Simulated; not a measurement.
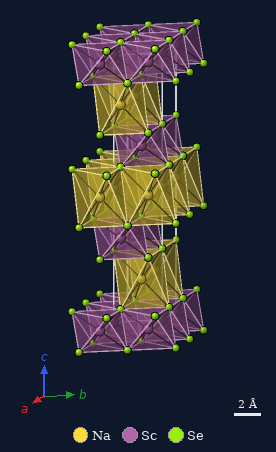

This is the input geometry for a relaxation of crystalline NaScSe$_{2}$ (built on the NaFeO2 type). A polyhedral model of the conventional cell (3 times the calculation's cell), repeated 2 × 1 × 1 with one cell outlined, seen slightly off an axis. Lengths and directions refer to the drawn axes.

The calculation used DFT PBE, scalar-relativistic, plane waves, PAW.

Input file:
```yaml
crystal:
  lattice:
    - [1.9464036289, 1.123756659, 7.0661879162]
    - [-1.9464036289, 1.123756659, 7.0661879162]
    - [0.0, -2.2475133182, 7.0661879162]
  atoms:
    - { symbol: Na, position: [0.5, 0.5, 0.5] }
    - { symbol: Sc, position: [0.0, 0.0, 0.0] }
    - { symbol: Se, position: [0.2667, 0.2667, 0.2667] }
    - { symbol: Se, position: [0.7333, 0.7333, 0.7333] }
basis:
  ecutwfc: 420
  ecutrho_ratio: 4
kpoints:
  mp_grid: { grid: [10, 10, 10] }
hamiltonian:
  xc: pbe
scf:
  occupations: { method: gaussian, width: 0.05 }
output:
  forces: true
  stress: true
  eigenvalues: true
relax:
  f_tol: 0.01
  max_steps: 60
  cell: { stress_tol: 0.04 }
```

Run as
```bash
dft run input.yaml --threads 2 --pin off --max-ram 2662MiB --backend cpu --events-out ev --progress --plain --runs-dir out
```

Question: Where does the relaxation end?

Answer: The largest moves relative to the cell, 0.13 Å, are those of Se3 and Se4. Se3 goes along −c. Sc and Na stay in place. The drawn cell changes as follows: a = b 3.893 → 3.941 Å (+1.2 %), c 21.199 → 20.885 Å (−1.5 %); the volume changes by +1.0 %. Some distances before and after: Na1–Se3 3.090 → 3.005 Å, Sc2–Se3 2.655 → 2.735 Å. Bond angles that change, for instance: Na1–Se4–Sc2 168.8° → 172.9°, Se3–Na1–Se3 78.1° → 81.9°, Se3–Na1–Se4 101.9° → 98.1°. The space group stays R-3m (No. 166). After 5 accepted moves (6 points after the start) the energy has fallen by 37.9 meV per atom. Largest force component: 1.1 eV/Å at the start, under 0.0001 eV/Å at the end. Pressure: 3.39 GPa at the start and 0.00 GPa at the end. At 1 point the geometry stayed and the basis and grid were re-selected for the new cell (energy shift of less than 0.05 meV per atom at most each time).

Final geometry:

```xyz
4
Lattice="1.9703 1.1376 6.9617 -1.9703 1.1376 6.9617 0.0000 -2.2752 6.9617" Properties=species:S:1:pos:R:3 pbc="T T T"
Na    0.0000    0.0000   10.4426
Sc    0.0000    2.2752   13.9234
Se    0.0000    0.0000    5.4446
Se    0.0000    0.0000   15.4405
```

After the run, drawn alike:

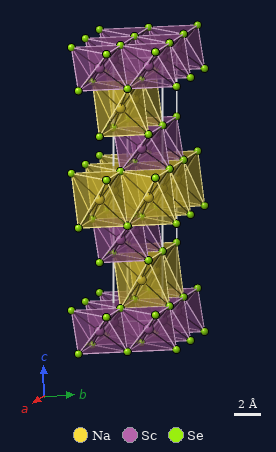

The PBE cell relaxation behind this (4 atoms in its input) took 65 s (wall time) on 2 threads of Arm Neoverse V2, with a peak memory of 0.57 GiB. The host was shared with other jobs. The program was a development build.
